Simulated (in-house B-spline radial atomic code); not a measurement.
Ho⁴⁹⁺ (Z = 67), configuration [Ne] 3s2 3p6. All runs are linear response, non-relativistic, without spin-orbit coupling, computed with an in-house B-spline radial code. Wanted, and plotted below: the lowest ¹P (full response) and ³P (Tamm-Dancoff) excitations, 3p→3d, by B3LYP, LC-wPBE, OLYP, PBE, TDHF and wB97X.

The ¹P energy runs from 268.3 eV (TDHF) to 272.1 eV (LC-wPBE), the ³P energy from 198.8 eV (TDHF) to 203.0 eV (LC-wPBE). The gap between the two (full singlet less Tamm-Dancoff triplet) is smallest for wB97X (69.1 eV) and largest for OLYP (69.8 eV). Relativity, absent here, matters at this nuclear charge. Spin-orbit splitting, absent here, is large and would split and mix these terms.

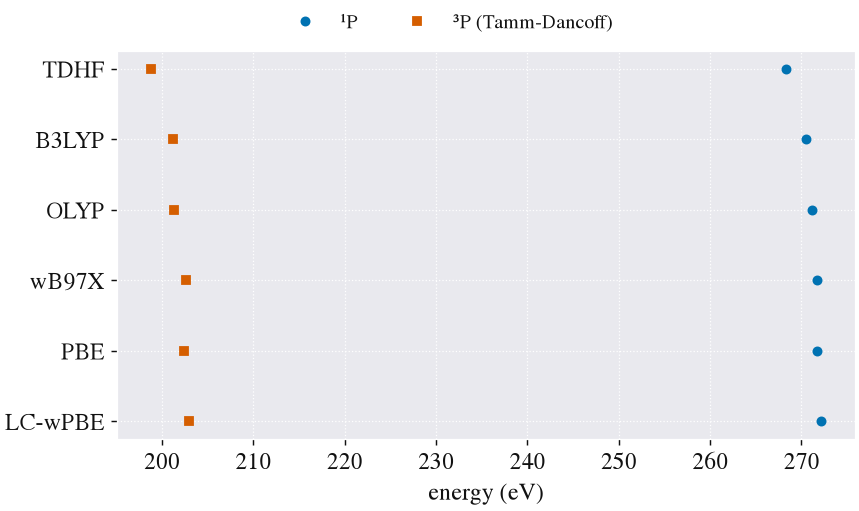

Time and hardware: 6 timed runs behind this took 0.5 to 0.8 s of wall time each (median 0.6 s), on one thread of Arm Neoverse N1. The hosts were shared with other jobs, which can slow a run.
